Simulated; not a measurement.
# Ir(111) / 1 layer Au(111) / Ir(111): resistance against film thickness

Wanted: interface resistance and thickness dependence for Ir(111) / 1 layer Au(111) / Ir(111).

Main program and level: unnamed code; plane-wave DFT, PBE, PAW files; ballistic transport by layer matching (Landauer), zero bias.

## Step 1: Set-up

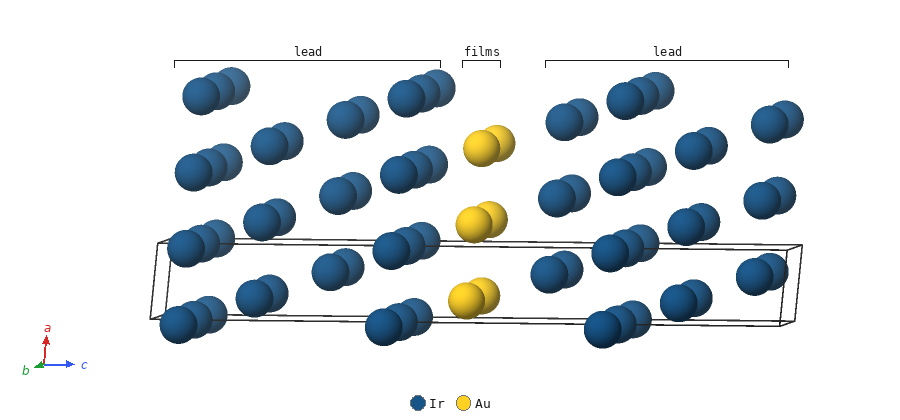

The starting structure, seen from the side, with the c axis across the page (iridium blue, gold yellow). 3×2×1 cells are drawn. Some periodic images of atoms are drawn too.

The cell holds 9 atoms: 8 Ir and 1 Au. Cell: a = 2.715 Å, b = 2.715 Å, c = 20.390 Å, α = 90.0°, β = 90.0°, γ = 120.0°. It derives from Ir and Au. Regions: lead, 8 atoms (8 Ir); films, 1 atom (1 Au). The structure is stacked along c, and the current runs across the ab planes.

## Step 2: With 1 layer

The film is laid into the lead at the lead's in-plane lattice, and the cell closes on the lead's own image. The mesh across the current, 30×30, is finer than the density's, because channels open and close sharply across the zone. Energies from -1 to 1 eV in steps of 0.036 eV cover the slope of the Fermi function at 300 K, so the program can form a conductance.

input.yaml reads:

```yaml
crystal:
  lattice:
    - [2.7148657757, 0.0, 0.0]
    - [-1.3574328878, 2.3511427296, 0.0]
    - [0.0, 0.0, 20.3900780339]
  atoms:
    - { symbol: Ir, position: [0.0, 0.0, 0.054356796] }
    - { symbol: Ir, position: [0.3333333333, 0.6666666667, 0.1630703879] }
    - { symbol: Ir, position: [0.6666666667, 0.3333333333, 0.2717839799] }
    - { symbol: Ir, position: [0.0, 0.0, 0.3804975719] }
    - { symbol: Au, position: [0.3333333333, 0.6666666667, 0.5] }
    - { symbol: Ir, position: [0.6666666667, 0.3333333333, 0.6195024281] }
    - { symbol: Ir, position: [0.0, 0.0, 0.7282160201] }
    - { symbol: Ir, position: [0.3333333333, 0.6666666667, 0.8369296121] }
    - { symbol: Ir, position: [0.6666666667, 0.3333333333, 0.945643204] }
kpoints:
  mp_grid: { grid: [16, 16, 2] }
hamiltonian:
  xc: pbe
scf:
  occupations: { method: fermi_dirac, width: 0.1 }
output:
  transmission: { leads: [[0, 1]], kmesh: [30, 30], e_range: [-1.0, 1.0], de: 0.036 }
  write_potential: true
  write_density: true
  volumetric_format: npy
  elf: true
```

Run with:

```sh
$ dft run input.yaml --threads 4 --pin off --max-ram 8192MiB --backend cpu --events-out ev --progress --plain --runs-dir out
```

Numbers of over 12 decimals in the logs are rounded to 6 here.

Log:

```text
Engine: dft, aarch64-unknown-linux-gnu
Pseudopotentials: kind: paw
Pseudopotential: Ir, paw, valence charge 17, recommended cutoff 420 eV (normal), Ir.paw
Pseudopotential: Au, paw, valence charge 19, recommended cutoff 420 eV (normal), Au.paw
Functional definition: PBE
  parameter kappa = 0.804
  parameter beta = 0.066725
  exchange = pbe_x(kappa = kappa, mu = beta*pi^2/3)
  correlation = pbe_c(beta = beta)
Crystal: 9 atoms, lattice volume = 130.151 Å³
Basis set: ecut = 420 eV, 2583 PW (Γ)
Bands: 93, of which v1, the nominal top of the filled ones, is band 78 counted from 1 (77 counted from 0)
Symmetry: 12 space group operations
Space group: P-3m1 (ITA 164), of the structure as read, at distance tolerance 5.1e-5 Å
k-points: 60 of 512
Non-local potential: Ir, projectors of the file, l = 0: 3, l = 1: 2, l = 2: 2, l = 3: 1
Non-local potential: Au, projectors of the file, l = 0: 3, l = 1: 2, l = 2: 2, l = 3: 1
PAW form: soft (Blöchl's): semilocal exchange-correlation on the pseudo side does not see the compensation charge
PAW one-centre angular grid: Ir, 590 points (default); XC on 64 Gauss nodes
PAW one-centre angular grid: Au, 590 points (default); XC on 64 Gauss nodes
Initial density: superposition of atomic densities (neutral atoms: chi_scale 0, normalization atom), corrected by the library's trained network
Initial wavefunctions: pseudopotential atomic-orbital guess
Functional: x = pbe(κ = 0.804, μ = 0.219515), c = pbe(β = 0.066725)
SCF iter   1: F=—  HF=-108631.247943 eV  |F-HF|=—  |Δ(HF+E_count)|=         —  Δρ=1.84e-2  dr2=1.59e1  ethr=1.77e-3  ⟨swp⟩=5.4  Hψ=17728  notcnv=0  defer=92
preconditioner: auto → Kerker (q_TF=auto, 2.809 Å⁻¹)  [metal: Δε(μ)=0.007 eV  Ē_g=7.433 eV  σ=0.100 eV  W_gap=0.02  n_scr=48 (ndim 8)  ℏωp=29.7 eV  f_vac=0.000  D(μ)=8.04/eV (n_scr^D=98)]
SCF iter   2: F=—  HF=-108631.174632 eV  |F-HF|=—  |Δ(HF+E_count)|=   7.33e-2  Δρ=1.01e-2  dr2=6.78e0  ethr=1.77e-3  ⟨swp⟩=1.1  Hψ=6427  notcnv=0  defer=86
SCF iter   3: F=—  HF=-108631.112982 eV  |F-HF|=—  |Δ(HF+E_count)|=   6.16e-2  Δρ=2.16e-3  dr2=2.69e-1  ethr=1.77e-3  ⟨swp⟩=1.0  Hψ=5448  notcnv=0  defer=86
SCF iter   4: F=—  HF=-108631.104955 eV  |F-HF|=—  |Δ(HF+E_count)|=   8.03e-3  Δρ=6.38e-4  dr2=1.27e-2  ethr=1.74e-4  ⟨swp⟩=1.0  Hψ=6096  notcnv=0  defer=94
SCF iter   5: F=—  HF=-108631.104527 eV  |F-HF|=—  |Δ(HF+E_count)|=   4.28e-4  Δρ=2.66e-4  dr2=1.18e-3  ethr=8.19e-6  ⟨swp⟩=1.0  Hψ=5688  notcnv=0  defer=94
SCF iter   6: F=—  HF=-108631.104501 eV  |F-HF|=—  |Δ(HF+E_count)|=   2.69e-5  Δρ=7.49e-5  dr2=9.68e-5  ethr=7.61e-7  ⟨swp⟩=1.0  Hψ=5452  notcnv=0  defer=94
SCF iter   7: F=—  HF=-108631.104504 eV  |F-HF|=—  |Δ(HF+E_count)|=   3.72e-6  Δρ=2.24e-5  dr2=4.15e-6  ethr=6.25e-8  ⟨swp⟩=1.3  Hψ=5478  notcnv=0  defer=97
SCF iter   8: F=—  HF=-108631.104504 eV  |F-HF|=—  |Δ(HF+E_count)|=   2.92e-7  Δρ=5.61e-6  dr2=1.93e-7  ethr=2.68e-9  ⟨swp⟩=1.9  Hψ=5981  notcnv=0  defer=97
SCF iter   9: F=-108631.104504 eV  HF=-108631.104504 eV  |F-HF|=8.64e-9  |Δ(HF+E_count)|=   4.92e-9  Δρ=1.70e-6  dr2=1.04e-8  ethr=6.45e-11  ⟨swp⟩=6.5  Hψ=12334  notcnv=0
SCF 1 converged in 9 iterations: F = -108631.104504 eV  dr2 = 1.04e-8
  greatest PAW one-centre occupation: 1.000 electrons in one spin orbital (limit 2), on the Au atom at site 4 (counted from 0), in its partial waves of l = 0
transmission: 346 of 3458 steps passed
transmission: 692 of 3458 steps passed
[...]
transmission: 3458 of 3458 steps passed
SCF converged after 9 iterations
Free energy (F): -108631.104504 eV
Harris-Foulkes:  -108631.104504 eV  (|F-HF|=8.64e-9)
Internal energy: -108630.821468 eV  (E = F + TS)
E sigma→0 (E₀):  -108630.962986 eV
Entropy (-TS):   -0.283036 eV (-31.448 meV/atom)
Fermi energy:    25.121397 eV
--- Per-component energies (eV) ---
  E_band       = -869.221462
  E_kinetic    = 5593.378871
  E_local      = -10268.974230  (includes V_loc(G=0)·N_el)
  E_nonlocal   = 654.993394
  E_hartree    = 4023.323276
  E_xc         = -2374.076306
  E_vxc        = -2679.226126  (∫ρ·V_xc dr)
  E_paw        = -83493.845108  (= ΣΔE_a)
  E_vpaw       = -2216.039511  (= ΣTr[D̂ρ^β])
  E_aug_tail   = 0.001835  (compensation charges beyond the density's cutoff)
  E_ewald      = -22765.623200
  E_smearing   = -0.283036  (= −TS)
  E_closure    = 0.000000  (closes the sum)
  Σ components = -108631.104504   (vs F -108631.104504, Δ=0.00e0)
--- Band table (eV; the first three rows and the last of 60) ---
  k-point 0: bands = [... 74 lower, 23.8340, 23.8340, 23.8629, 23.8629, 23.9384, 23.9384, 24.1346, 24.1346, ... 11 higher]
  k-point 1: bands = [... 74 lower, 23.8381, 23.8569, 23.8569, 23.9294, 23.9294, 24.1798, 24.1798, 24.2025, ... 11 higher]
  k-point 2: bands = [... 74 lower, 23.5291, 23.5432, 23.7924, 23.8277, 23.9856, 24.0274, 24.2286, 24.3208, ... 11 higher]
  k-point 59: bands = [... 74 lower, 25.0022, 25.3684, 25.4792, 25.5486, 25.6334, 25.6719, 25.8976, 29.1950, ... 11 higher]
--- Transmission ---
  basis      : 55 plane waves across, 38 finite elements along
  points     : 91, standing for a mesh of 30 x 30
  filling    : by the input's occupations and mesh, since the crystals that have channels conduct as metals do. If one of these is a semiconductor, that mesh has misplaced its level
  energies   : 56 from -1.000000 to 0.980000 eV about the Fermi level, 0.036000 eV apart; the leads are filled to 0.000000 eV, and channels, transmission and decay are at 0.008000 eV
  crystal 0  : Ir1, at the sites [0, 1], period 2.2167 Å, over 17.73 Å; its Hamiltonian steps by up to 11.5 meV
    offset         : up to 0.0000 Å between an atom of the period and one for which it stands
    filled         : 7.2 meV under the level at which it is neutral
    channels       : 1.588889e0 a spin
    conductance    : 1.9278e15 S/m² at 300 K; may be off by some 0.0 % by where its bands' edges are placed, 6.2 % from the k-mesh, 0.1 % from the distance to neutral
    slowest decay  : 0.0516 /Å at (0.3333, 0.3333)
  junction   : crystal 0 to crystal 0, 0.70 to 18.87 Å
    transmission   : 8.259992e-1 a spin
    conductance    : 9.9725e14 S/m² at 300 K (9.0922e14 on every other point, 9.9655e14 on every other energy)
    error estimate : 0.1 % from the energy spacing and 0.0 % from band edges of the leads and from resonances (wavevectors taken as independent; lower de), 5.9 % from the k-mesh, 4.1 % from the steps of its leads' Hamiltonians or their offsets (lay more layers), 0.1 % from the distance to neutral
    resistance     : 4.8400e-4 Ω µm² beyond half of each lead's own
```

The job ended after 78 s (4 threads of Arm Neoverse V2, shared host; peak memory 0.84 GiB).

Numbers from this step:

```
free energy                                                                : -108631.1045 eV
energy at zero smearing                                                    : -108630.9630 eV
Fermi energy                                                               : 25.12 eV
cell area                                                                  : 6.383 Å²
step of the lead's potential                                               : 11.5 meV
ballistic conductance of the lead                                          : 1.93e15 S/m²
estimated errors of the lead's conductance                                 : 0, 6.2, 0.1 % (band edges, k-mesh, distance from neutral)
lead conductance per cell                                                  : 1.588 G₀
conductance of the junction                                                : 9.97e14 S/m²
junction conductance per cell                                              : 0.8216 G₀
estimated errors of the junction's conductance                             : 0.1, 0, 5.9, 4.1, 0.1 % (energy step, band edges, k-mesh, leads' steps, distance from neutral)
area resistance that the stack adds (contact term taken off, spin by spin) : 0.484 fΩ m²
```

Per spin. The transmission, zone mean by energy, zero at the Fermi level:

```
energy (eV)  transmission, zone mean
     -1.000                    0.673
     -0.892                    0.612
     -0.784                    0.630
     -0.748                    0.648
     -0.712                    0.641
     -0.604                    0.632
     -0.496                    0.683
     -0.388                    0.720
     -0.316                    0.693
     -0.208                    0.764
     -0.100                    0.800
      0.008                    0.826
      0.116                    0.841
      0.188                    0.819
      0.296                    0.808
      0.404                    0.821
      0.476                    0.844
      0.512                    0.822
      0.584                    0.803
      0.692                    0.770
      0.800                    0.725
      0.908                    0.658
```

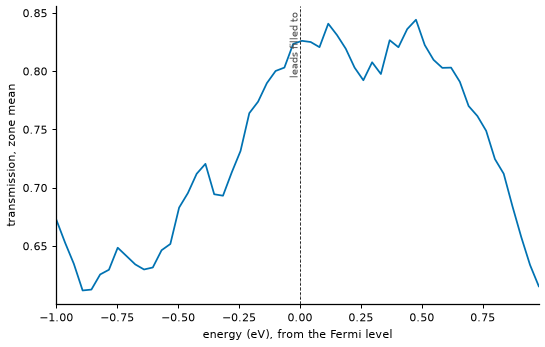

Transmission, zone mean, plotted against energy.

Per spin. Open channels, zone mean, lead against energy, zero at the Fermi level:

```
energy (eV)  open channels, zone mean, lead
     -1.000                            1.55
     -0.892                            1.48
     -0.784                            1.45
     -0.640                            1.54
     -0.532                            1.55
     -0.424                            1.46
     -0.316                            1.46
     -0.172                            1.55
     -0.064                            1.61
      0.008                            1.59
      0.044                            1.58
      0.152                            1.67
      0.296                            1.66
      0.404                            1.75
      0.512                            1.86
      0.620                            2.02
      0.764                            1.98
      0.872                            1.80
      0.980                            1.55
```

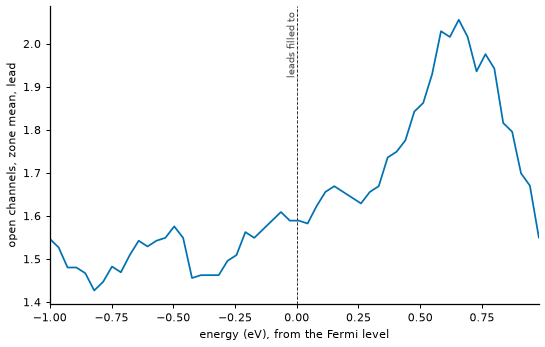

Open channels, zone mean, lead against energy.

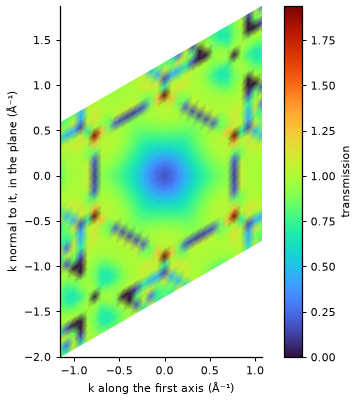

Transmission over k1 and k2. At 0.0080 eV from the Fermi level.

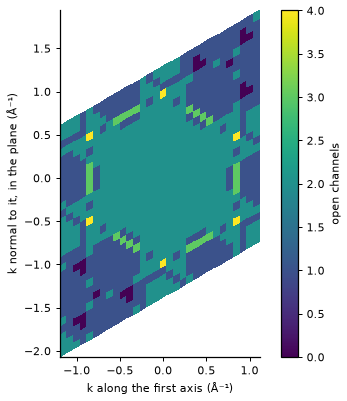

Open channels over k1 and k2. At 0.0080 eV from the Fermi level.

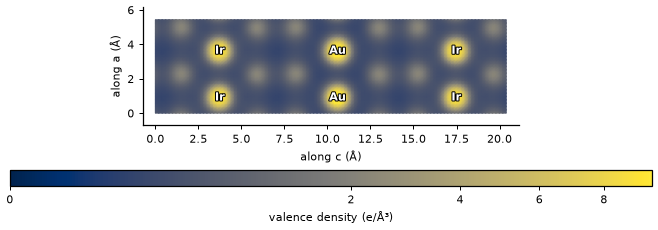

Valence density in the ca plane at fractional y = 0.667, with atoms of Ir and Au within 0.2 Å of it. It is the smooth field of the valence electrons, not physical close to the nuclei. The colour scale is stretched toward low values.

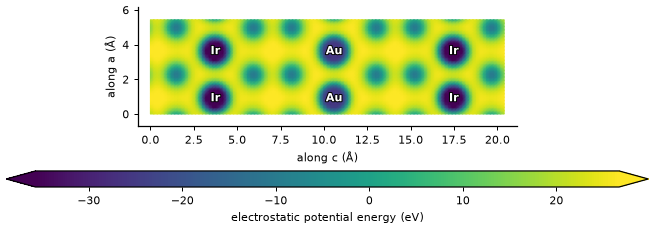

Electrostatic potential energy in the ca plane at fractional y = 0.667, with atoms of Ir and Au within 0.2 Å of it. With pseudopotentials it is smooth inside the atoms' cores, unlike the true potential.

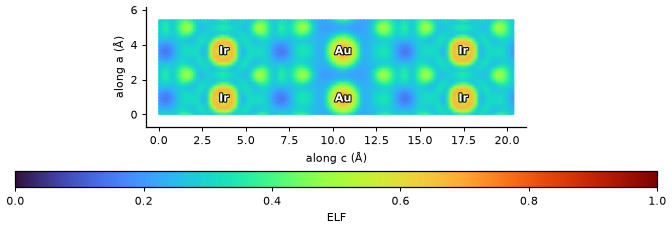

ELF in the ca plane at fractional y = 0.667, with atoms of Ir and Au within 0.2 Å of it. It is the smooth field of the valence electrons, not physical close to the nuclei.

The lead's potential steps by 12 meV from period to period, small in itself. The program estimates the junction's conductance to 5.9 % from the k-mesh, 0.1 % from the leads' distance from neutral and 4.1 % from their steps.

By hand: 1/G − 1/G_lead = 1/0.9972 − 1/1.928 = 0.484 fΩ m² with G in 10¹⁵ S/m².

## Step 3: With 3 layers, k-mesh 16×16×1, film layers 3

The stack now holds 3 film layers; the k-mesh follows the cell, and the energies span -0.27 to 0.27 eV.

System of this step: Ir(111) / 3 layers Au(111) / Ir(111). The cell holds 11 atoms: 8 Ir and 3 Au. Its edges and angles: a = 2.715 Å, b = 2.715 Å, c = 25.751 Å, α = 87.0°, β = 93.0°, γ = 120.0°. It derives from Ir and Au. Regions: lead, 8 atoms (8 Ir); films, 3 atoms (3 Au). The structure is stacked along c, and the current runs across the ab planes.

input.yaml reads:

```yaml
crystal:
  lattice:
    - [2.7148657757, 0.0, 0.0]
    - [-1.3574328878, 2.3511427296, 0.0]
    - [-1.3574328878, 0.7837142432, 25.7033761254]
  atoms:
    - { symbol: Ir, position: [0.0143734596, 0.9856265404, 0.0431203787] }
    - { symbol: Ir, position: [0.376453712, 0.623546288, 0.129361136] }
    - { symbol: Ir, position: [0.7385339645, 0.2614660355, 0.2156018934] }
    - { symbol: Ir, position: [0.1006142169, 0.8993857831, 0.3018426507] }
    - { symbol: Au, position: [0.4655473399, 0.5344526601, 0.3966420196] }
    - { symbol: Au, position: [0.8333333333, 0.1666666667, 0.5] }
    - { symbol: Au, position: [0.2011193268, 0.7988806732, 0.6033579804] }
    - { symbol: Ir, position: [0.5660524498, 0.4339475502, 0.6981573493] }
    - { symbol: Ir, position: [0.9281327022, 0.0718672978, 0.7843981066] }
    - { symbol: Ir, position: [0.2902129547, 0.7097870453, 0.870638864] }
    - { symbol: Ir, position: [0.6522932071, 0.3477067929, 0.9568796213] }
kpoints:
  mp_grid: { grid: [16, 16, 1] }
hamiltonian:
  xc: pbe
scf:
  occupations: { method: fermi_dirac, width: 0.1 }
output:
  transmission:
    leads: [[0, 1]]
    kmesh: [30, 30]
    e_range: [-0.27, 0.27]
    de: 0.036
  write_potential: true
  write_density: true
  volumetric_format: npy
```

Log:

```text
[...]
--- Transmission ---
  basis      : 55 plane waves across, 44 finite elements along
  points     : 241, standing for a mesh of 30 x 30
[...]
filled         : 9.4 meV under the level at which it is neutral
    channels       : 1.562222e0 a spin
[...]
slowest decay  : 0.0430 /Å at (0.3333, 0.3333)
  junction   : crystal 0 to crystal 0, 0.70 to 24.18 Å
    transmission   : 4.717588e-1 a spin
[...]
resistance     : 1.2134e-3 Ω µm² beyond half of each lead's own
[key lines of the parts left out:]
SCF converged after 10 iterations
Free energy (F): -134929.424488 eV
Fermi energy:    24.214133 eV
```

Wall time 1.9 min (4 threads); peak memory 1.3 GiB; 6.4 min of CPU time.

This step gave:

| Quantity | Value |
| --- | --- |
| free energy | -134929.4245 eV |
| energy at zero smearing | -134929.2748 eV |
| Fermi energy | 24.21 eV |
| step of the lead's potential | 7.9 meV |
| conductance of the junction | 5.77e14 S/m² |
| junction conductance per cell | 0.4756 G₀ |
| estimated errors of the junction's conductance | 0.4, 0.1, 6.7, 4.4, 0.4 % (energy step, band edges, k-mesh, leads' steps, distance from neutral) |
| area resistance that the stack adds (contact term taken off, spin by spin) | 1.213 fΩ m² |

Per spin. Table of transmission, zone mean by energy, zero at the Fermi level:

```
energy (eV)  transmission, zone mean
     -0.270                    0.426
     -0.234                    0.415
     -0.198                    0.433
     -0.162                    0.424
     -0.126                    0.442
     -0.090                    0.450
     -0.054                    0.467
     -0.018                    0.474
      0.018                    0.472
      0.054                    0.496
      0.090                    0.488
      0.126                    0.482
      0.162                    0.491
      0.198                    0.507
      0.234                    0.510
      0.270                    0.530
```

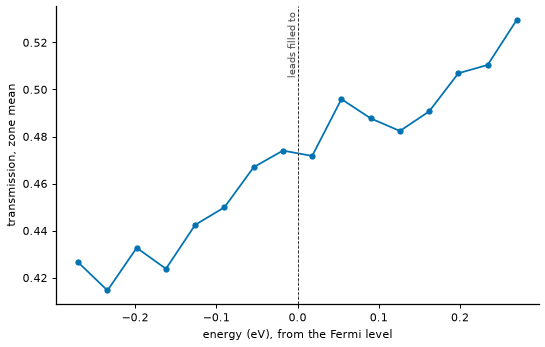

Transmission, zone mean against energy.

The conductance of the junction is 5.8e14 S/m², 42 % under the 1.0e15 S/m² of the last finished run.

## Step 4: With 5 layers, k-mesh 16×16×1, film layers 5

The stack now holds 5 film layers; the k-mesh follows the cell, and the energies span -0.27 to 0.27 eV.

System of this step: Ir(111) / 5 layers Au(111) / Ir(111). The cell holds 13 atoms: 8 Ir and 5 Au. Cell: a = 2.715 Å, b = 2.715 Å, c = 31.056 Å, α = 92.5°, β = 87.5°, γ = 120.0°. It derives from Ir and Au. Regions: lead, 8 atoms (8 Ir); films, 5 atoms (5 Au). The structure is stacked along c, and the current runs across the ab planes.

input.yaml, the sections that differ from step 3:

```yaml
crystal:
  lattice:
    - [2.7148657757, 0.0, 0.0]
    - [-1.3574328878, 2.3511427296, 0.0]
    - [1.3574328878, -0.7837142432, 31.0166742168]
  atoms:
    - { symbol: Ir, position: [0.9880887798, 0.0119112202, 0.0357336607] }
    - { symbol: Ir, position: [0.2975996727, 0.7024003273, 0.107200982] }
    - { symbol: Ir, position: [0.6071105655, 0.3928894345, 0.1786683034] }
    - { symbol: Ir, position: [0.9166214584, 0.0833785416, 0.2501356247] }
    - { symbol: Au, position: [0.2237681906, 0.7762318094, 0.3286954283] }
    - { symbol: Au, position: [0.5285507619, 0.4714492381, 0.4143477142] }
    - { symbol: Au, position: [0.8333333333, 0.1666666667, 0.5] }
    - { symbol: Au, position: [0.1381159047, 0.8618840953, 0.5856522858] }
    - { symbol: Au, position: [0.4428984761, 0.5571015239, 0.6713045717] }
    - { symbol: Ir, position: [0.7500452082, 0.2499547918, 0.7498643753] }
    - { symbol: Ir, position: [0.0595561011, 0.9404438989, 0.8213316966] }
    - { symbol: Ir, position: [0.369066994, 0.630933006, 0.892799018] }
    - { symbol: Ir, position: [0.6785778869, 0.3214221131, 0.9642663393] }
# kpoints, hamiltonian, scf, output: as in step 3
```

Log:

```text
[...]
Crystal: 13 atoms, lattice volume = 197.981 Å³
Basis set: ecut = 420 eV, 3895 PW (Γ)
Bands: 139, of which v1, the nominal top of the filled ones, is band 116 counted from 1 (115 counted from 0)
Symmetry: 4 space group operations
k-points: 73 of 256
[...]
--- Transmission ---
  basis      : 55 plane waves across, 50 finite elements along
  points     : 241, standing for a mesh of 30 x 30
[...]
filled         : 11.3 meV under the level at which it is neutral
    channels       : 1.562222e0 a spin
[...]
slowest decay  : 0.0453 /Å at (0.3333, 0.3333)
  junction   : crystal 0 to crystal 0, 0.70 to 29.50 Å
    transmission   : 4.501556e-1 a spin
[...]
resistance     : 1.3029e-3 Ω µm² beyond half of each lead's own
[key lines of the parts left out:]
SCF converged after 11 iterations
Free energy (F): -161227.790281 eV
Fermi energy:    23.616728 eV
```

Wall time 3 min (4 threads); peak memory 1.7 GiB.

This step gave:

```yaml
free_energy: -161227.7903 eV
energy_at_zero_smearing: -161227.6327 eV
fermi_energy: 23.62 eV
step_of_the_lead_s_potential: 8.8 meV
conductance_of_the_junction: 5.49e14 S/m²
junction_conductance_per_cell: 0.4522 G₀
estimated_errors_of_the_junction_s_conductance: 0.4, 0.8, 7, 6.7, 0.4 % (energy step, band edges, k-mesh, leads' steps, distance from neutral)
area_resistance_that_the_stack_adds_contact_term_taken_off_spin_by_spin: 1.303 fΩ m²
```

Per spin. Table of transmission, zone mean by energy, zero at the Fermi level:

```
energy (eV)  transmission, zone mean
     -0.270                    0.422
     -0.234                    0.426
     -0.198                    0.411
     -0.162                    0.417
     -0.126                    0.442
     -0.090                    0.443
     -0.054                    0.446
     -0.018                    0.455
      0.018                    0.450
      0.054                    0.455
      0.090                    0.477
      0.126                    0.487
      0.162                    0.481
      0.198                    0.483
      0.234                    0.482
      0.270                    0.474
```

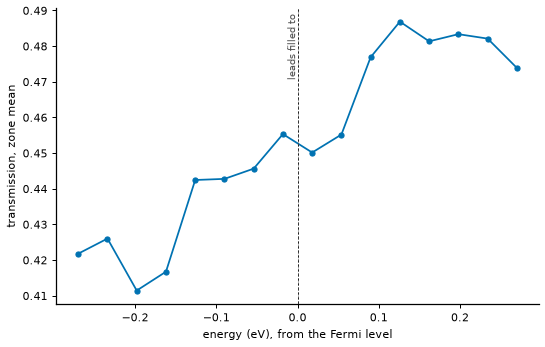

Transmission, zone mean, plotted against energy.

The conductance of the junction is 5.5e14 S/m², 4.9 % under the 5.8e14 S/m² of the last finished run, within the error estimates, leads' steps apart, of 6.7 and 7 %.

[end of part 1 of 2]

[Logs are printed without paths, hosts, clocks, repeated set-up lines and the standing remarks that a program may print on its own settings, such as how far it seeks lower states.]

[Hosts, paths, dates, database ids (printed as entryN), source tags and the programs' standing remarks are cut or masked in the printed files.]
